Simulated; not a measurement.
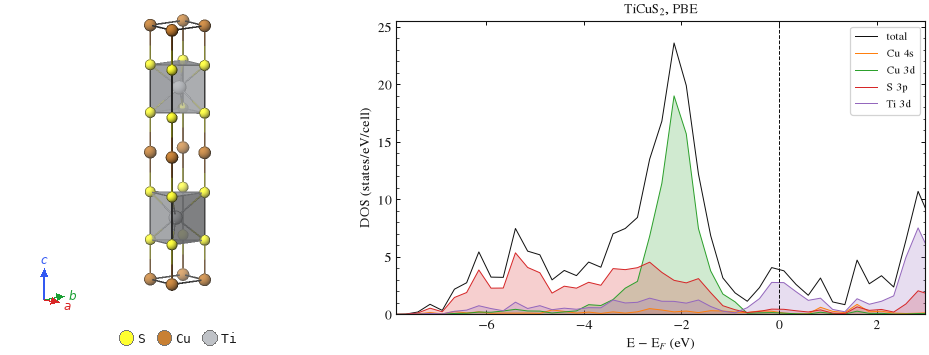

Density of states, beside the structure. Energies are counted from the Fermi level. The partial curves are projected on Löwdin-orthogonalised atomic shells.

System: TiCuS₂, space group P6_3/mmc, 8 atoms in the cell, a structure borrowed from another compound.

Method: DFT with PBE, PAW plane waves, 7×7×2 k mesh, Fermi-Dirac smearing of 0.011 eV.

Question: What is the density of states at the Fermi level?

Answer: It is a metal. The density of states at the Fermi level is about 3.9 per eV and cell (mean within 0.25 eV), or 0.49 per atom.

Question: Where is the centre of the Cu 3d band?

Answer: Over the range shown, the centre of the Cu 3d weight lies 2.2 eV below the Fermi level, and the shell is essentially full.

The run is magnetic, with a net spin moment of 0.7 μB a cell, so time reversal doesn't pair the spinor levels. The run may have settled in a state above the lowest, so this need not be the ground state. The structure was built from a prototype or by substitution, so it need not be a known phase. The atoms aren't at rest in this cell (largest force 3.3 eV/Å), so the relaxed material can differ. Some starting moments didn't survive the run. The cell is at 16 GPa in this functional.

Timing: the run behind this (8 atoms in its input) took 2.3 min of wall time on 4 threads (processor not recorded). The program was a development build.
